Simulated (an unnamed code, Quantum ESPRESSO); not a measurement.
# BeC2 (I4/mmm): zone-centre phonons, part 2 of 3

Wanted: the vibrations of BeC2 (I4/mmm) at Γ, by two programs.

Quantum ESPRESSO 7.5; DFT LDA, scalar-relativistic, plane waves, JTH PAW pseudopotentials.

So far. Step 2 (A probe with smearing): No gap opens on this mesh, so smearing is kept; the start stands at 494 GPa. The relaxed cell has a = 3.543, c = 4.647 Å (conventional setting).

The structure was built from a prototype and need not be the compound's stable phase.

## 5. Self-consistent run for the response

Perturbation theory inherits every error of the wavefunctions, so the threshold is set near the limit of the arithmetic. Smearing stays on, as the first look found no gap above 0.3 eV.

scf.in reads:

```
&control
   calculation = 'scf'
   prefix = 'x'
   outdir = './tmp'
   pseudo_dir = './pseudo'
   tprnfor = .true.
   tstress = .true.
/
&system
   ibrav = 0
   nat = 3
   ntyp = 2
   ecutwfc = 50.0
   ecutrho = 250.0
   occupations = 'smearing'
   smearing = 'mv'
   degauss = 0.02
/
&electrons
   conv_thr = 1.0d-12
   mixing_beta = 0.7
   electron_maxstep = 100
/
ATOMIC_SPECIES
 Be      9.0122  Be.upf
 C      12.0110  C.upf
CELL_PARAMETERS angstrom
    -1.771538700    1.771538700    2.323666544
     1.771538700   -1.771538700    2.323666544
     1.771538700    1.771538700   -2.323666544
ATOMIC_POSITIONS crystal
 Be     0.000000000   0.000000000   0.000000000
 C      0.633964333   0.633964333   0.000000000
 C      0.366035667   0.366035667   0.000000000
K_POINTS automatic
 16 16 16 0 0 0
```

Run with:

```console
$ OMP_NUM_THREADS=1 mpirun -n 4 pw.x -nk 4 -in scf.in > scf.out
```

Output:

```text
[banners, grids, parts of the stress and lines that vanish by symmetry left out]
[banner, memory and clock lines left out]
Program PWSCF v.7.5

[...]
kinetic-energy cutoff     =      50.0000  Ry
     charge density cutoff     =     250.0000  Ry
     scf convergence threshold =      1.0E-12
[...]
Exchange-correlation= SLA PW NOGX NOGC
                           (   1   4   0   0   0   0   0)
[...]
16 Sym. Ops., with inversion, found
[...]
number of k points=   349  Marzari-Vanderbilt smearing, width (Ry)=  0.0200
[...]
End of self-consistent calculation
[...]
the Fermi energy is     5.6583 ev
!    total energy              =     -64.64516897 Ry
[...]
convergence has been achieved in   9 iterations
[...]
atom    1 type  1   force =     0.00000000    0.00000000    0.00000000
     atom    2 type  2   force =    -0.00000000   -0.00000000   -0.00019246
     atom    3 type  2   force =     0.00000000   -0.00000000    0.00019246
     Total force =     0.000272     Total SCF correction =     0.000000
[...]
total   stress  (Ry/bohr**3)                   (kbar)     P=       -2.39
[...]
XML data file, charge density, pseudopotentials, collected wavefunctions
```

This step gave:

```yaml
pressure: -0.2393 GPa
```

The cell stands at -0.24 GPa, close enough for stiff modes, while soft ones can move.

## 6. Linear response at Γ

At q = 0 one unit cell holds all displacements; symmetry groups them into irreducible representations that are solved one by one. With smeared occupations no response to a homogeneous field can be asked.

ph.in reads:

```
phonons
&inputph
   prefix = 'x'
   outdir = './tmp'
   fildyn = 'g.dyn'
   tr2_ph = 1.0d-18
   alpha_mix(1) = 0.4
   nmix_ph = 8
/
0.000000000000 0.000000000000 0.000000000000
```

Run with:

```console
$ OMP_NUM_THREADS=1 mpirun -n 4 ph.x -nk 4 -in ph.in > ph.out
```

Output:

```text
[banners, grids, parts of the stress and lines that vanish by symmetry left out]
[banner, memory and clock lines left out]
Program PHONON v.7.5

     ./tmp/x.save/

     file Be.upf: wavefunction(s)  2P 0P renormalized
     file C.upf: wavefunction(s)  0S 2P 0P renormalized

     IMPORTANT: XC functional enforced from input :
     Exchange-correlation= PW
                           (   1   4   0   0   0   0   0)
     Any further DFT definition will be discarded
     Please, verify this is what you really want

     G-vector sticks info

     Check: negative core charge=   -0.000035
     Reading collected, re-writing distributed wavefunctions in ./tmp/

     Number and degeneracy of irreps per q-point
       N         xq(1)         xq(2)         xq(3)   N irreps
       1   0.000000000   0.000000000   0.000000000       6
        1   2   1   1   2   2

     Calculation of q =    0.0000000   0.0000000   0.0000000

     phonons

     bravais-lattice index     =            0
     lattice parameter (alat)  =       6.4573  a.u.
     unit-cell volume          =     196.8483 (a.u.)^3
     number of atoms/cell      =            3
     number of atomic types    =            2
     kinetic-energy cut-off    =      50.0000  Ry
     charge density cut-off    =     250.0000  Ry
     convergence threshold     =      1.0E-18
     beta                      =       0.4000
     number of iterations used =            8
     Exchange-correlation= PW
                           (   1   4   0   0   0   0   0)

     celldm(1)=    6.45726  celldm(2)=    0.00000  celldm(3)=    0.00000
     celldm(4)=    0.00000  celldm(5)=    0.00000  celldm(6)=    0.00000

     crystal axes: (cart. coord. in units of alat)
               a(1) = ( -0.5184  0.5184  0.6800 )
               a(2) = (  0.5184 -0.5184  0.6800 )
               a(3) = (  0.5184  0.5184 -0.6800 )

     reciprocal axes: (cart. coord. in units 2 pi/alat)
               b(1) = ( -0.0000  0.9644  0.7353 )
               b(2) = (  0.9644 -0.0000  0.7353 )
               b(3) = (  0.9644  0.9644  0.0000 )

     Atoms inside the unit cell:

     Cartesian axes

     site n.  atom      mass           positions (alat units)
        1  Be      9.0122   tau(    1) = (    0.00000    0.00000    0.00000  )
        2  C      12.0110   tau(    2) = (   -0.00000   -0.00000    0.86222  )
        3  C      12.0110   tau(    3) = (    0.00000    0.00000    0.49783  )

     Computing dynamical matrix for
                    q = (   0.0000000   0.0000000   0.0000000 )

     17 Sym.Ops. (with q -> -q+G )

     G cutoff =  264.0443  (  13163 G-vectors)     FFT grid: ( 36, 36, 36)
     G cutoff =  211.2354  (   9367 G-vectors)  smooth grid: ( 30, 30, 30)

     number of k points=   349  Marzari-Vanderbilt smearing, width (Ry)=  0.0200

     PseudoPot. # 1 for Be read from file:
     ./pseudo/Be.upf
     Pseudo is Projector augmented-wave + core cor, Zval =  4.0
     Shape of augmentation charge: SINC**2
     Using radial grid of  888 points,  4 beta functions with:
                l(1) =   0
                l(2) =   0
                l(3) =   1
                l(4) =   1
     Q(r) pseudized with 0 coefficients

     PseudoPot. # 2 for C  read from file:
     ./pseudo/C.upf
     Pseudo is Projector augmented-wave + core cor, Zval =  4.0
     Shape of augmentation charge: SINC**2
     Using radial grid of  920 points,  4 beta functions with:
                l(1) =   0
                l(2) =   0
                l(3) =   1
                l(4) =   1
     Q(r) pseudized with 0 coefficients

     Mode symmetry, D_4h(4/mmm) point group:

     Atomic displacements:
     There are    6 irreducible representations

     Representation     1      1 modes -  To be done

     Representation     2      2 modes -  To be done

     Representation     3      1 modes -  To be done

     Representation     4      1 modes -  To be done

     Representation     5      2 modes -  To be done

     Representation     6      2 modes -  To be done

     Alpha used in Ewald sum =   2.5000

     Representation #   1 mode #   1

     Self-consistent Calculation

     Pert. #  1: Fermi energy shift (Ry) =    -1.2870E+03     0.0000E+00

      iter #   1   av.it.:   6.9
      thresh= 1.000E-02 alpha_mix =  0.400 |ddv_scf|^2 =  6.368E-06

     Pert. #  1: Fermi energy shift (Ry) =     5.8320E+01     0.0000E+00

      iter #   2   av.it.:  10.8
      thresh= 2.524E-04 alpha_mix =  0.400 |ddv_scf|^2 =  2.302E-07

     Pert. #  1: Fermi energy shift (Ry) =    -2.2207E+01     0.0000E+00

      iter #   3   av.it.:  10.8
      thresh= 4.798E-05 alpha_mix =  0.400 |ddv_scf|^2 =  1.938E-08

     Pert. #  1: Fermi energy shift (Ry) =    -4.6673E+00     0.0000E+00

      iter #   4   av.it.:  11.5
      thresh= 1.392E-05 alpha_mix =  0.400 |ddv_scf|^2 =  4.206E-10

     Pert. #  1: Fermi energy shift (Ry) =    -7.0552E+00     0.0000E+00

      iter #   5   av.it.:  11.2
      thresh= 2.051E-06 alpha_mix =  0.400 |ddv_scf|^2 =  2.075E-12

     Pert. #  1: Fermi energy shift (Ry) =    -6.9048E+00     0.0000E+00

      iter #   6   av.it.:  10.9
      thresh= 1.440E-07 alpha_mix =  0.400 |ddv_scf|^2 =  3.915E-13

     Pert. #  1: Fermi energy shift (Ry) =    -6.8875E+00     0.0000E+00

      iter #   7   av.it.:  11.3
      thresh= 6.257E-08 alpha_mix =  0.400 |ddv_scf|^2 =  4.829E-15

     Pert. #  1: Fermi energy shift (Ry) =    -6.8935E+00     0.0000E+00

      iter #   8   av.it.:  11.3
      thresh= 6.949E-09 alpha_mix =  0.400 |ddv_scf|^2 =  1.479E-17

     Pert. #  1: Fermi energy shift (Ry) =    -6.8932E+00     0.0000E+00

      iter #   9   av.it.:  10.6
      thresh= 3.846E-10 alpha_mix =  0.400 |ddv_scf|^2 =  2.280E-18

     Pert. #  1: Fermi energy shift (Ry) =    -6.8932E+00     0.0000E+00

      iter #  10   av.it.:  11.3
      thresh= 1.510E-10 alpha_mix =  0.400 |ddv_scf|^2 =  2.329E-21

     End of self-consistent calculation

     Convergence has been achieved

     Representation #   2 modes #   2   3

     Self-consistent Calculation
      iter #   1   av.it.:   6.2
      thresh= 1.000E-02 alpha_mix =  0.400 |ddv_scf|^2 =  2.684E-07
      iter #   2   av.it.:  11.1
      thresh= 5.181E-05 alpha_mix =  0.400 |ddv_scf|^2 =  3.843E-08
      iter #   3   av.it.:  11.7
      thresh= 1.960E-05 alpha_mix =  0.400 |ddv_scf|^2 =  5.887E-10
      iter #   4   av.it.:  11.6
      thresh= 2.426E-06 alpha_mix =  0.400 |ddv_scf|^2 =  1.572E-12
[...]
End of self-consistent calculation

     Convergence has been achieved

     Representation #   3 mode #   4

     Self-consistent Calculation
[...]
End of self-consistent calculation

     Convergence has been achieved

     Representation #   4 mode #   5

     Self-consistent Calculation
[...]
End of self-consistent calculation

     Convergence has been achieved

     Representation #   5 modes #   6   7

     Self-consistent Calculation
[...]
End of self-consistent calculation

     Convergence has been achieved

     Representation #   6 modes #   8   9

     Self-consistent Calculation
[...]
iter #   3   av.it.:  12.3
      thresh= 3.002E-05 alpha_mix =  0.400 |ddv_scf|^2 =  6.654E-10
      iter #   4   av.it.:  12.5
      thresh= 2.580E-06 alpha_mix =  0.400 |ddv_scf|^2 =  7.201E-12
      iter #   5   av.it.:  12.0
      thresh= 2.683E-07 alpha_mix =  0.400 |ddv_scf|^2 =  1.077E-12
      iter #   6   av.it.:  12.5
      thresh= 1.038E-07 alpha_mix =  0.400 |ddv_scf|^2 =  8.479E-14
      iter #   7   av.it.:  12.5
      thresh= 2.912E-08 alpha_mix =  0.400 |ddv_scf|^2 =  2.043E-16
      iter #   8   av.it.:  12.2
      thresh= 1.429E-09 alpha_mix =  0.400 |ddv_scf|^2 =  3.489E-17
      iter #   9   av.it.:  12.8
      thresh= 5.907E-10 alpha_mix =  0.400 |ddv_scf|^2 =  8.889E-20

     End of self-consistent calculation

     Convergence has been achieved

     Number of q in the star =    1
     List of q in the star:
          1   0.000000000   0.000000000   0.000000000

     Diagonalizing the dynamical matrix

     q = (    0.000000000   0.000000000   0.000000000 )

 **************************************************************************
     freq (    1) =     -12.818189 [THz] =    -427.568762 [cm-1]
     freq (    2) =     -12.818189 [THz] =    -427.568762 [cm-1]
     freq (    3) =       0.099344 [THz] =       3.313746 [cm-1]
     freq (    4) =       0.111116 [THz] =       3.706418 [cm-1]
     freq (    5) =       0.111116 [THz] =       3.706418 [cm-1]
     freq (    6) =      12.987804 [THz] =     433.226511 [cm-1]
     freq (    7) =      12.987804 [THz] =     433.226511 [cm-1]
     freq (    8) =      32.547921 [THz] =    1085.681772 [cm-1]
     freq (    9) =      59.422617 [THz] =    1982.125146 [cm-1]
 **************************************************************************

     Mode symmetry, D_4h(4/mmm) point group:

     freq (   1-   2) =       -427.6  [cm-1]   --> E_u  X_5' M_5'  I
     freq (   3-   3) =          3.3  [cm-1]   --> A_2u X_4' M_4'  I
     freq (   4-   5) =          3.7  [cm-1]   --> E_u  X_5' M_5'  I
     freq (   6-   7) =        433.2  [cm-1]   --> E_g  X_5  M_5   R
     freq (   8-   8) =       1085.7  [cm-1]   --> A_2u X_4' M_4'  I
     freq (   9-   9) =       1982.1  [cm-1]   --> A_1g X_1  M_1   R
```

Numbers from this step:

```yaml
largest_acoustic_frequency_at_the_zone_centre_before_the_sum_rule: 3.71 cm⁻¹
highest_optical_zone_centre_mode_no_lo_to_term: 1982 cm⁻¹
lowest_optical_zone_centre_mode: -427.6 cm⁻¹
```

The acoustic modes at Γ come out as far as 3.7 cm⁻¹ from zero, where they should vanish, a small numerical error. The lowest optical mode is imaginary, 428i cm⁻¹, an instability at this level and on this k mesh.

## 7. Modes with the sum rule

A rigid shift of the crystal must cost nothing, but grids and finite bases break this; the acoustic sum rule is imposed before the matrix is diagonalised again.

dynmat.in reads:

```
&input
   fildyn = 'g.dyn'
   asr = 'crystal'
   fileig = 'dynmat.eig'
/
```

Run with:

```console
$ dynmat.x -in dynmat.in > dynmat.out
```

Output:

```text
[banner, memory and clock lines left out]
Program DYNMAT v.7.5

     Reading Dynamical Matrix from file g.dyn
     ...Force constants read
     ...epsilon and Z* not read (not found on file)
     Acoustic Sum Rule: || Z*(ASR) - Z*(orig)|| =    0.000000E+00
     Acoustic Sum Rule: ||dyn(ASR) - dyn(orig)||=    3.061984E-05
     A direction for q was not specified:TO-LO splitting will be absent

     Polarizability (A^3 units)
     multiply by 1.000000 for Clausius-Mossotti correction
         0.000000    0.000000    0.000000
         0.000000    0.000000    0.000000
         0.000000    0.000000    0.000000

     IR activities are in (D/A)^2/amu units

# mode   [cm-1]    [THz]      IR
    1   -427.57  -12.8181    0.0000
    2   -427.57  -12.8181    0.0000
    3     -0.00   -0.0000    0.0000
    4     -0.00   -0.0000    0.0000
    5     -0.00   -0.0000    0.0000
    6    433.23   12.9878    0.0000
    7    433.23   12.9878    0.0000
    8   1085.68   32.5480    0.0000
    9   1982.13   59.4226    0.0000

[end of the log left out, with the tail of the file of modes that dynmat.x writes under the same name]
```

Unit eigenvectors of the mass-weighted matrix after the sum rule; no LO-TO term. The modes at Γ (shares of kinetic energy by element, %) (negative means imaginary):

```
mode  frequency (cm⁻¹)  Be %  C %
   1            -427.6    73   27
   2            -427.6    73   27
   3               0.0    27   73
   4               0.0    27   73
   5               0.0    27   73
   6             433.2     0  100
   7             433.2     0  100
   8            1085.7    73   27
   9            1982.1     0  100
```

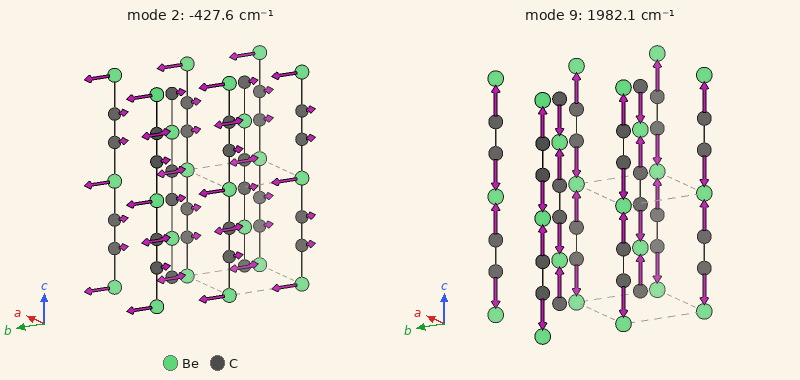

Displacement patterns of modes 2 and 9 at Γ; arrows are exaggerated. 1×2×2 conventional cells are drawn. Some periodic images of atoms are drawn too.

The rule moves no optical mode by more than 0.1 cm⁻¹.

## 8. Sum rules set otherwise: a sum rule for molecules or wires on a crystal

This rule also removes rotations, which suits molecules and not a crystal; it is tried to see the harm.

dynmat.in reads:

```
&input
   fildyn = 'g.dyn'
   asr = 'zero-dim'
   fileig = 'dynmat.eig'
/
```

Run with:

```console
$ dynmat.x -in dynmat.in > dynmat.out
```

Output:

```text
[banner, memory and clock lines left out]
Program DYNMAT v.7.5

     Reading Dynamical Matrix from file g.dyn
     ...Force constants read
     ...epsilon and Z* not read (not found on file)
     Acoustic Sum Rule: || Z*(ASR) - Z*(orig)|| =    0.000000E+00
     Acoustic Sum Rule: ||dyn(ASR) - dyn(orig)||=    2.611119E-01
     A direction for q was not specified:TO-LO splitting will be absent

     Polarizability (A^3 units)
     multiply by 1.000000 for Clausius-Mossotti correction
         0.000000    0.000000    0.000000
         0.000000    0.000000    0.000000
         0.000000    0.000000    0.000000

     IR activities are in (D/A)^2/amu units

# mode   [cm-1]    [THz]      IR
    1     -0.00   -0.0000    0.0000
    2     -0.00   -0.0000    0.0000
    3      0.00    0.0000    0.0000
    4      0.00    0.0000    0.0000
    5      0.00    0.0000    0.0000
    6    364.61   10.9309    0.0000
    7    364.61   10.9309    0.0000
    8   1085.68   32.5480    0.0000
    9   1982.13   59.4226    0.0000

[end of the log left out, with the tail of the file of modes that dynmat.x writes under the same name]
```

The run ended normally, but on settings that are not sound.

The fault: a sum rule for molecules or wires on a crystal; 2 optical modes are projected out to zero frequency, as if they were rotations.

For a crystal the rule has to be 'simple' or 'crystal'.

Zone-centre frequencies as printed; negative means imaginary. Modes:

```
mode  frequency (cm⁻¹)
   1                 0
   2                 0
   3                 0
   4                 0
   5                 0
   6             364.6
   7             364.6
   8              1086
   9              1982
```

## 9. Sum rules set otherwise (asr no)

Without the rule the raw error of the acoustic modes shows.

dynmat.in reads:

```
&input
   fildyn = 'g.dyn'
   asr = 'no'
   fileig = 'dynmat.eig'
/
```

Run with:

```console
$ dynmat.x -in dynmat.in > dynmat.out
```

Output:

```text
[banner, memory and clock lines left out]
Program DYNMAT v.7.5

     Reading Dynamical Matrix from file g.dyn
     ...Force constants read
     ...epsilon and Z* not read (not found on file)
     A direction for q was not specified:TO-LO splitting will be absent

     Polarizability (A^3 units)
     multiply by 1.000000 for Clausius-Mossotti correction
         0.000000    0.000000    0.000000
         0.000000    0.000000    0.000000
         0.000000    0.000000    0.000000

     IR activities are in (D/A)^2/amu units

# mode   [cm-1]    [THz]      IR
    1   -427.57  -12.8182    0.0000
    2   -427.57  -12.8182    0.0000
    3      3.31    0.0994    0.0000
    4      3.71    0.1111    0.0000
    5      3.71    0.1111    0.0000
    6    433.23   12.9878    0.0000
    7    433.23   12.9878    0.0000
    8   1085.68   32.5479    0.0000
    9   1982.13   59.4226    0.0000

cm-1]
[end of the log left out, with the tail of the file of modes that dynmat.x writes under the same name]
```

Zone-centre frequencies as printed; negative means imaginary. Modes:

```
mode  frequency (cm⁻¹)
   1            -427.6
   2            -427.6
   3              3.31
   4              3.71
   5              3.71
   6             433.2
   7             433.2
   8              1086
   9              1982
```

Against the first rule no mode moves by more than 3.8 cm⁻¹.

(Part 2 of 3 ends here.)

[Host names and launcher messages were left out of these logs when they were recorded.]

[Logs are printed without paths, hosts, clocks, repeated set-up lines and the standing remarks that a program may print on its own settings, such as how far it seeks lower states.]

[Hosts, paths, dates, database ids (printed as entryN), source tags and the programs' standing remarks are cut or masked in the printed files.]
